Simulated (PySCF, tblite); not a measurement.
# C7H12BOP: geometry, infrared bands and NMR shifts

Aim: predict the infrared bands and NMR shifts of C7H12BOP (`[BH3-][P+]1(C#C)CCC(=O)CC1`).

Programs: tblite 0.8.0 and PySCF 2.14.0, with density-fitted response routines of our own. Each step states its level of theory. These are calculated values for one molecule in the gas phase, unless marked as measured. Atoms are numbered from 0 throughout.

## Step 1: Starting geometry

22 atoms, charge 0, multiplicity 1; geometry from: force field or distance geometry start.

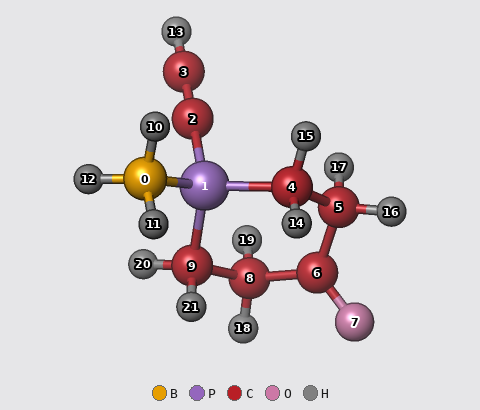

The starting geometry (boron amber, phosphorus purple, carbon red, oxygen pink, hydrogen grey), atoms numbered.

## Step 2: Optimising the geometry with GFN2-xTB

Job settings and geometry (Å):

```
{"job": {"kind": "relax", "xc": "GFN2-xTB", "basis": "xTB"}, "charge": 0, "multiplicity": 1}
B     -2.493700    -0.861800     0.438300
P     -0.857200    -0.065700    -0.060200
C     -1.121100     1.205500    -1.227400
C     -1.318900     2.091500    -2.046100
C     -0.006500     0.604000     1.419600
C      1.431400     0.986900     1.060100
C      2.170900    -0.168800     0.431700
O      3.147500    -0.652200     1.000300
C      1.694600    -0.748200    -0.873700
C      0.271900    -1.321300    -0.737200
H     -3.214700    -0.031800     0.914800
H     -2.311100    -1.725200     1.238100
H     -3.028200    -1.319500    -0.517100
H     -1.478600     2.851600    -2.748900
H     -0.003900    -0.155300     2.215400
H     -0.558900     1.498400     1.791200
H      1.959700     1.319200     1.990900
H      1.433300     1.837300     0.353100
H      2.376700    -1.545900    -1.210300
H      1.700900     0.057400    -1.639300
H     -0.100200    -1.638900    -1.731300
H      0.295900    -2.197800    -0.062700
```

On the command line:

```console
$ OMP_NUM_THREADS=1 python probes_run.py task.json out
```

The driver reads the jobs from task.json and runs them one after another.

What it wrote:

```text
step      E/eV     max force
  0    -784.76024    2.342
  1    -784.79930    5.283
  2    -784.96935    1.714
  3    -785.00309    2.356
  4    -785.06518    0.859
  5    -785.10968    0.596
  6    -785.12326    0.387
  7    -785.13326    0.192
  8    -785.14002    0.202
  9    -785.14859    0.294
 10    -785.15431    0.192
 11    -785.15758    0.121
 12    -785.15906    0.095
 13    -785.16035    0.112
 14    -785.16213    0.111
 15    -785.16446    0.132
 16    -785.16664    0.108
 17    -785.16800    0.066
 18    -785.16882    0.070
 19    -785.16957    0.066
 20    -785.17056    0.087
 21    -785.17186    0.101
 22    -785.17338    0.105
 23    -785.17496    0.106
 24    -785.17647    0.093
 25    -785.17784    0.096
 26    -785.17906    0.072
 27    -785.18022    0.084
 28    -785.18145    0.084
 29    -785.18286    0.117
 30    -785.18430    0.093
 31    -785.18548    0.076
 32    -785.18638    0.060
 33    -785.18721    0.085
 34    -785.18808    0.087
 35    -785.18881    0.061
 36    -785.18926    0.041
 37    -785.18954    0.040
 38    -785.18982    0.043
 39    -785.19012    0.058
 40    -785.19040    0.059
 41    -785.19060    0.038
 42    -785.19074    0.028
 43    -785.19087    0.029
 44    -785.19104    0.038
 45    -785.19126    0.045
 46    -785.19154    0.051
 47    -785.19188    0.051
 48    -785.19226    0.046
 49    -785.19268    0.052
 50    -785.19307    0.051
 51    -785.19341    0.045
 52    -785.19370    0.044
 53    -785.19400    0.045
 54    -785.19432    0.041
 55    -785.19460    0.037
 56    -785.19477    0.024
 57    -785.19484    0.017
 58    -785.19487    0.016
 59    -785.19491    0.016
 60    -785.19495    0.021
 61    -785.19500    0.025
 62    -785.19507    0.043
 63    -785.19514    0.019
 64    -785.19521    0.021
 65    -785.19528    0.021
 66    -785.19537    0.039
 67    -785.19548    0.048
 68    -785.19558    0.034
 69    -785.19566    0.014
 70    -785.19570    0.017
 71    -785.19573    0.025
 72    -785.19576    0.020
 73    -785.19578    0.008
```

The steps of the relaxation: (not every step is listed)

| step | energy from step 0 (eV) | largest force (eV/Å) |
| --- | --- | --- |
| 0 | 0.0000 | 2.3424 |
| 1 | -0.0391 | 5.2833 |
| 2 | -0.2091 | 1.7138 |
| 3 | -0.2429 | 2.3557 |
| 4 | -0.3049 | 0.8590 |
| 5 | -0.3494 | 0.5957 |
| 6 | -0.3630 | 0.3872 |
| 7 | -0.3730 | 0.1921 |
| 8 | -0.3798 | 0.2017 |
| 14 | -0.4019 | 0.1112 |
| 20 | -0.4103 | 0.0868 |
| 26 | -0.4188 | 0.0723 |
| 32 | -0.4261 | 0.0601 |
| 38 | -0.4296 | 0.0433 |
| 44 | -0.4308 | 0.0377 |
| 50 | -0.4328 | 0.0508 |
| 56 | -0.4345 | 0.0237 |
| 62 | -0.4348 | 0.0430 |
| 68 | -0.4353 | 0.0340 |
| 69 | -0.4354 | 0.0142 |
| 70 | -0.4355 | 0.0175 |
| 71 | -0.4355 | 0.0248 |
| 72 | -0.4355 | 0.0203 |
| 73 | -0.4355 | 0.0081 |

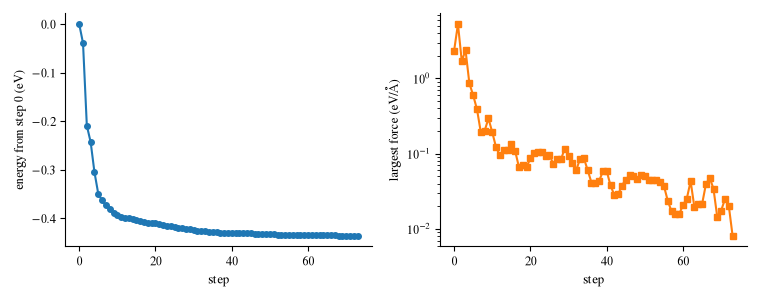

Energy and largest force along the relaxation.

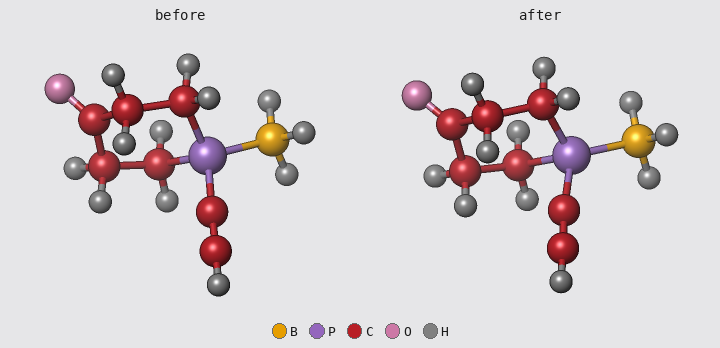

The geometry before (left) and after (right).

Distances of close pairs at the start and the end, largest changes first:

| bond | before (Å) | after (Å) | change (Å) |
| --- | --- | --- | --- |
| B0–P1 | 1.887 | 1.917 | +0.030 |
| C5–H16 | 1.121 | 1.093 | -0.028 |
| C6–O7 | 1.229 | 1.203 | -0.026 |
| P1–C9 | 1.819 | 1.842 | +0.023 |
| C4–H15 | 1.115 | 1.094 | -0.021 |
| C2–C3 | 1.222 | 1.203 | -0.020 |
| C8–H19 | 1.111 | 1.093 | -0.019 |
| P1–C2 | 1.746 | 1.764 | +0.018 |

The next job starts from the end point, and lists it.

## Step 3: Infrared spectrum with GFN2-xTB

Job settings and geometry (Å):

```
{"job": {"kind": "ir", "xc": "GFN2-xTB", "basis": "xTB"}, "charge": 0, "multiplicity": 1}
B     -2.679529    -0.929264     0.480807
P     -0.983762    -0.164000     0.018707
C     -0.933700     1.153239    -1.153870
C     -1.006474     2.043108    -1.959870
C     -0.006367     0.558091     1.402730
C      1.387499     1.028081     0.978747
C      2.188829    -0.112234     0.388795
O      3.178723    -0.552346     0.912521
C      1.635083    -0.661300    -0.908312
C      0.267941    -1.314622    -0.689714
H     -3.317092    -0.038564     0.945441
H     -2.381076    -1.770528     1.273138
H     -3.122481    -1.363012    -0.534808
H     -1.044693     2.823705    -2.663663
H      0.066490    -0.213940     2.174997
H     -0.576186     1.391945     1.822358
H      1.923275     1.423338     1.844965
H      1.291909     1.818059     0.229711
H      2.336926    -1.397526    -1.307153
H      1.535062     0.157322    -1.625197
H     -0.122060    -1.703013    -1.634880
H      0.351273    -2.157153     0.003699
```

What it wrote:

```text
mode    cm-1     km/mol
  1      54.7      6.95
  2      97.3      2.70
  3      98.8      0.34
  4     114.6      7.45
  5     125.2      2.72
  6     154.6      1.39
  7     171.1      1.70
  8     217.2      0.68
  9     270.9      0.89
 10     313.4      1.40
 11     352.1     10.76
 12     372.3      2.17
 13     431.1      0.30
 14     492.4      8.55
 15     538.6      7.22
 16     651.6     16.31
 17     664.1      1.01
 18     670.7     13.87
 19     691.3     17.97
 20     695.4     15.35
 21     709.4     84.62
 22     727.1     17.31
 23     755.2      1.34
 24     786.2     49.70
 25     802.3     35.73
 26     890.3     13.95
 27     897.4      1.54
 28     983.9     12.77
 29    1013.2      1.62
 30    1047.5      1.72
 31    1053.0      0.17
 32    1079.7    200.64
 33    1110.3     49.19
 34    1117.9      9.64
 35    1174.0      4.71
 36    1197.1     17.84
 37    1205.0     36.26
 38    1218.4     60.97
 39    1245.2      3.15
 40    1254.9      7.55
 41    1291.1     13.15
 42    1301.9      9.62
 43    1426.7      3.95
 44    1432.2      4.27
 45    1449.1      5.84
 46    1461.5      8.13
 47    1780.6    397.11
 48    2194.7      7.75
 49    2418.7    162.40
 50    2454.4    175.11
 51    2456.9    140.95
 52    2940.1      6.38
 53    2944.7     11.82
 54    2954.1     14.17
 55    2954.6      5.75
 56    2967.1      0.84
 57    2973.4     28.57
 58    2984.3     20.08
 59    2985.3     25.84
 60    3363.8      6.11
```

Which atoms move in the most intense modes:

| cm⁻¹ | km/mol | atoms |
| --- | --- | --- |
| 709 | 84.6 | P1 41 % |
| 786 | 49.7 | P1 15 % |
| 1080 | 200.6 | H11 28 %, H12 28 %, H10 27 %, B0 16 % |
| 1218 | 61.0 | C6 40 %, H16 21 %, H18 21 % |
| 1781 | 397.1 | C6 62 %, O7 37 % |
| 2419 | 162.4 | H11 92 % |
| 2454 | 175.1 | H12 52 %, H10 39 % |
| 2457 | 140.9 | H10 54 %, H12 41 % |

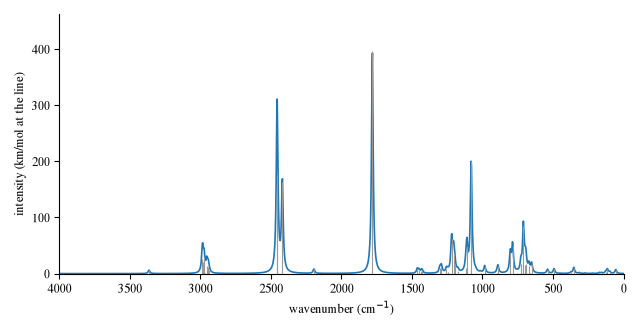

The infrared spectrum from these modes, unscaled. Lines are broadened to a width of 14 cm⁻¹ (Lorentzian).

## Step 4: NMR shieldings: PBE0/pcSseg-1

Settings changed since step 3:

```diff
@@ -1,2 +1,2 @@
-{"job": {"kind": "ir", "xc": "GFN2-xTB", "basis": "xTB"}, "charge": 0, "multiplicity": 1}
+{"job": {"kind": "nmr", "xc": "PBE0", "basis": "pcSseg-1"}, "charge": 0, "multiplicity": 1}
 B     -2.679529    -0.929264     0.480807
```

With the program's defaults for keys left out, this is: GIAO PBE0/pcSseg-1 NMR shielding, non-relativistic, gas phase.

What it wrote:

```text
coarse grid: 18840 points
cycle   1  E = -714.4337997781  dE =  1.479e+00  |g| = 8.924e-01  |ddm| = 4.313e+00
cycle   2  E = -714.0746293327  dE =  3.592e-01  |g| = 1.640e+00  |ddm| = 2.690e+00
cycle   3  E = -714.5994020328  dE = -5.248e-01  |g| = 2.570e-01  |ddm| = 1.951e+00
cycle   4  E = -714.6143360104  dE = -1.493e-02  |g| = 6.464e-02  |ddm| = 2.632e-01
cycle   5  E = -714.6147143730  dE = -3.784e-04  |g| = 4.928e-02  |ddm| = 7.359e-02
cycle   6  E = -714.6152918845  dE = -5.775e-04  |g| = 9.353e-03  |ddm| = 3.985e-02
cycle   7  E = -714.6153125228  dE = -2.064e-05  |g| = 2.609e-03  |ddm| = 1.008e-02
cycle   8  E = -714.6153141547  dE = -1.632e-06  |g| = 6.347e-04  |ddm| = 2.933e-03
final grid: 177264 points
cycle   9  E = -714.6894293803  dE = -5.789e-05  |g| = 1.326e-02  |ddm| = 6.131e-02
cycle  10  E = -714.6893530216  dE =  7.636e-05  |g| = 2.415e-02  |ddm| = 2.787e-02
cycle  11  E = -714.6894651587  dE = -1.121e-04  |g| = 3.063e-03  |ddm| = 1.960e-02
cycle  12  E = -714.6894671522  dE = -1.993e-06  |g| = 4.069e-04  |ddm| = 2.876e-03
cycle  13  E = -714.6894671660  dE = -1.377e-08  |g| = 3.335e-04  |ddm| = 5.869e-04
cycle  14  E = -714.6894671928  dE = -2.683e-08  |g| = 8.364e-05  |ddm| = 2.834e-04
cycle  15  E = -714.6894671944  dE = -1.644e-09  |g| = 1.813e-05  |ddm| = 8.347e-05
cycle  16  E = -714.6894671945  dE = -8.777e-11  |g| = 4.092e-06  |ddm| = 2.466e-05
converged SCF energy = -714.6894671945

GIAO shielding tensors (ppm)
atom      isotropic    diamagn.    paramagn.     s11        s22        s33       span
  0 B      147.364     186.256     -38.892    139.848    143.971    158.274     18.427
  1 P      338.606     964.520    -625.914    265.857    350.141    399.820    133.962
  2 C      104.316     270.391    -166.075      7.196     11.074    294.679    287.483
  3 C       81.312     259.561    -178.249      2.837      6.265    234.834    231.997
  4 C      154.144     252.928     -98.785    139.020    152.470    170.941     31.921
  5 C      145.327     250.899    -105.572    129.494    134.115    172.374     42.880
  6 C      -25.925     248.896    -274.821   -111.648    -73.249    107.122    218.769
  7 O     -359.035     394.291    -753.326   -960.318   -425.326    308.539   1268.857
  8 C      145.335     250.897    -105.562    129.485    134.122    172.398     42.913
  9 C      154.131     252.933     -98.801    138.984    152.447    170.962     31.978
 10 H       30.652      27.439       3.213     27.206     29.055     35.696      8.489
 11 H       31.071      28.302       2.769     27.373     29.608     36.231      8.857
 12 H       30.651      27.439       3.213     27.205     29.054     35.696      8.491
 13 H       29.107      33.900      -4.793     24.021     24.228     39.072     15.050
 14 H       29.619      31.773      -2.154     25.042     28.799     35.017      9.975
 15 H       29.364      30.798      -1.434     24.324     28.039     35.729     11.405
 16 H       29.215      29.548      -0.332     25.032     27.184     35.430     10.397
 17 H       28.578      30.860      -2.282     24.925     29.198     31.610      6.686
 18 H       29.216      29.551      -0.335     25.033     27.185     35.431     10.397
 19 H       28.581      30.867      -2.287     24.929     29.200     31.613      6.684
 20 H       29.362      30.799      -1.438     24.321     28.034     35.730     11.408
 21 H       29.620      31.779      -2.159     25.045     28.800     35.015      9.970
```

Run time: 3.3 min. Hardware: 1 thread, shared host.

The references, computed at this level on geometries of the same kind, shield at (ppm): ¹H TMS 31.72, ¹³C TMS 186.9, ¹⁷O H2O 336.1, ³¹P H3PO4 318.4, ¹¹B BF3·OEt2 100.1. Their shielding less the atom's gives the shift. The references are single molecules in the gas phase, so shifts against H2O, NH3 or PH3 are not on the usual liquid scales. Atoms listed in one row are averaged.

| atoms | environment | σ (ppm) | δ (ppm) | δ scaled to CDCl3 |
| --- | --- | --- | --- | --- |
| C6 | ketone carbonyl carbon | -25.9 | 212.9 | 205.8 |
| C3 | terminal alkyne carbon | 81.3 | 105.6 | 101.2 |
| C2 | alkyne carbon | 104.3 | 82.6 | 78.7 |
| C5, C8 | sp3 CH2 α to a carbonyl | 145.3 | 41.6 | 38.7 |
| C4, C9 | sp3 CH2 bonded to P | 154.1 | 32.8 | 30.1 |
| H17, H19 | hydrogen on an sp3 CH2 α to a carbonyl | 28.58 | 3.14 | 3.06 |
| H13 | hydrogen on a terminal alkyne carbon | 29.11 | 2.61 | 2.57 |
| H16, H18 | hydrogen on an sp3 CH2 α to a carbonyl | 29.22 | 2.50 | 2.46 |
| H15, H20 | hydrogen on an sp3 CH2 bonded to P | 29.36 | 2.35 | 2.32 |
| H14, H21 | hydrogen on an sp3 CH2 bonded to P | 29.62 | 2.10 | 2.08 |
| H10, H11, H12 | hydrogen on a boron bonded to P | 30.79 | 0.93 | – |
| B0 | boron bonded to P, 3 H | 147.4 | -47.3 | – |
| P1 | phosphorus bonded to 3 C, B, in a 6-membered ring | 338.6 | -20.2 | – |
| O7 | ketone oxygen | -359.0 | 695.1 | – |

The scaled column applies a straight-line fit of computed shieldings to shifts measured in CDCl3 (root-mean-square error 0.16 ppm for H, 1.9 ppm for C).

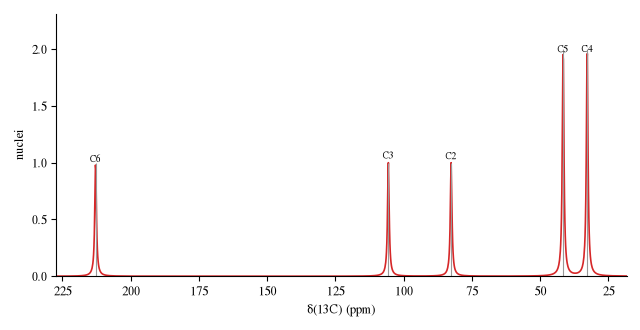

¹³C lines at the computed shifts, without couplings. Lines are broadened to a width of 0.72 ppm (Lorentzian).

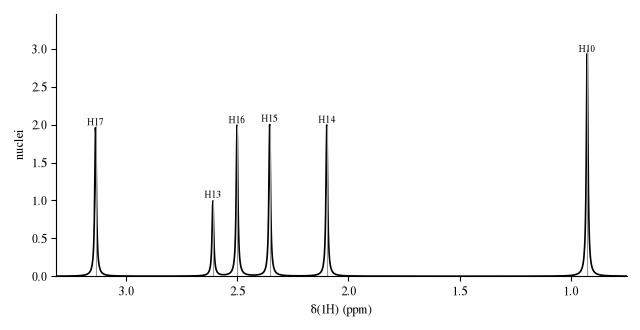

¹H lines at the computed shifts, without couplings. Lines are broadened to a width of 0.01 ppm (Lorentzian).

The run also stored atomic charges by several schemes (e):

| atoms | Mulliken | IAO | Hirshfeld | ESP fit |
| --- | --- | --- | --- | --- |
| B0 | -0.12 | -0.67 | -0.16 | -0.36 |
| P1 | 0.34 | 1.08 | 0.40 | 0.35 |
| C2 | 0.04 | -0.30 | -0.09 | 0.02 |
| C3 | -0.32 | -0.17 | -0.05 | -0.37 |
| C4, C9 | -0.36 | -0.45 | -0.09 | -0.15 |
| C5, C8 | -0.20 | -0.31 | -0.08 | -0.13 |
| C6 | 0.20 | 0.39 | 0.17 | 0.51 |
| O7 | -0.34 | -0.40 | -0.23 | -0.48 |

Mulliken charges:

B0 -0.12; P1 0.34; C2 0.04; C3 -0.32; C4 -0.36; C5 -0.20; C6 0.20; O7 -0.34; C8 -0.20; C9 -0.36; H10 -0.02; H11 -0.04; H12 -0.02; H13 0.06; H14 0.18; H15 0.18; H16 0.15; H17 0.16; H18 0.15; H19 0.16; H20 0.18; H21 0.18

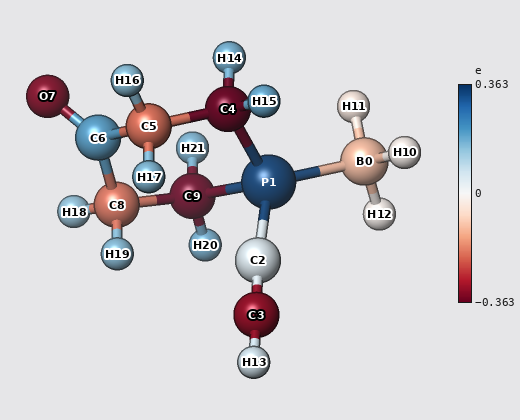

Mulliken charges, as colours on the atoms.

Mayer bond orders: B0–P1 0.85, P1–C2 0.82, C2–C3 2.58, P1–C4 0.96, C4–C5 1.01, C5–C6 0.97, C6–O7 2.05, C6–C8 0.97, C8–C9 1.01, C9–P1 0.96.

Ring of atoms P1, C4, C5, C6, C8, C9: NICS(0) -0.8, NICS(1) -1.6, NICS(1)zz 2.9 ppm.

Orbitals, density, ELF and potential are computed afterwards from the orbital file.

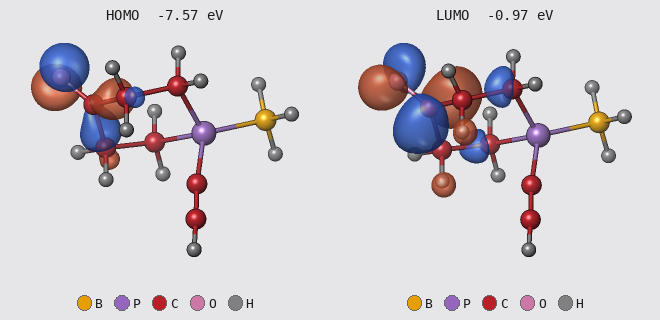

Frontier orbitals at PBE0/pcSseg-1; each surface holds 70 % of the orbital's density, blue and red mark the sign.

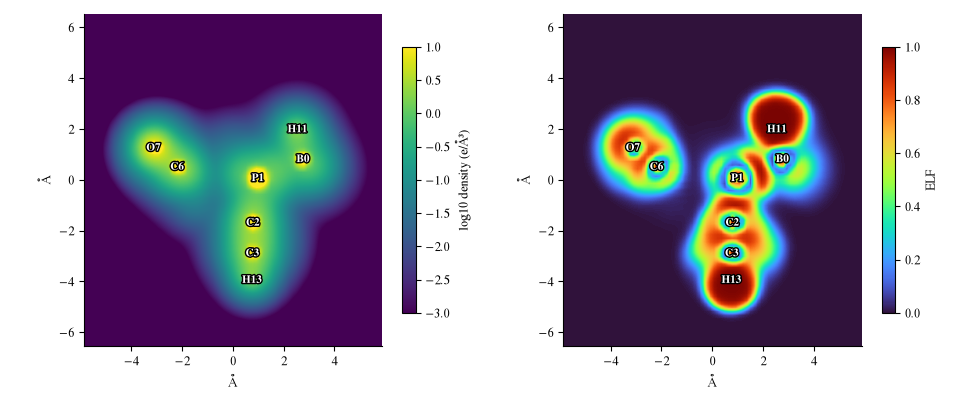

Density (left) and ELF (right) in a plane through or near 8 of the atoms.

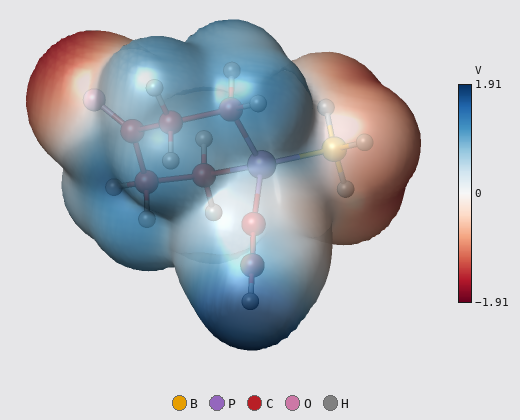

Electrostatic potential on the surface of density 0.002 e/bohr³; red is low, blue high. It runs from -1.41 V near O7 to 1.91 V near H13.

## Step 5: Results

| quantity | value |
| --- | --- |
| strongest single infrared mode (GFN2-xTB) | 1781 cm⁻¹, 397 km/mol |
| zero-point energy (GFN2-xTB) | 106.0 kcal/mol |
| ¹³C shifts against TMS (PBE0/pcSseg-1) | 212.9, 105.6, 82.6, 41.6, 32.8 ppm |
| ¹H shifts against TMS (PBE0/pcSseg-1) | 3.14, 2.61, 2.50, 2.35, 2.10, 0.93 ppm |
| ¹¹B shifts against BF3·OEt2 (PBE0/pcSseg-1) | -47.3 ppm |
| ³¹P shifts against H3PO4 (PBE0/pcSseg-1) | -20.2 ppm |
| ¹⁷O shifts against H2O (PBE0/pcSseg-1) | 695.1 ppm |
| surface potential, least and greatest | -1.41 V and 1.91 V |

The optimisation took 73 steps and gained 0.436 eV; among the bonded pairs, B0–P1 (with another pair as far) changed most, from 1.887 to 1.917 Å. All 60 modes are real, so the xTB geometry is a minimum. The strongest single mode, at 1781 cm⁻¹, moves mainly C6 and O7. GFN2-xTB is a fitted tight-binding method: band positions and strengths are rough. Its intensities can rank the bands wrongly. C6 (ketone carbonyl carbon) lies farthest downfield among carbon, at 212.9 ppm; low-lying n→π* states of the double bond to the heteroatom give a large paramagnetic term (-275 ppm). At PBE0/pcSseg-1: The widest tensor belongs to O7: span 1269 ppm, with a paramagnetic part of -753 ppm. By nearest atom (PBE0/pcSseg-1), the HOMO sits on O7 60 %; C5, C8 about 10 % each and the LUMO on C6 41 %; O7 30 %.
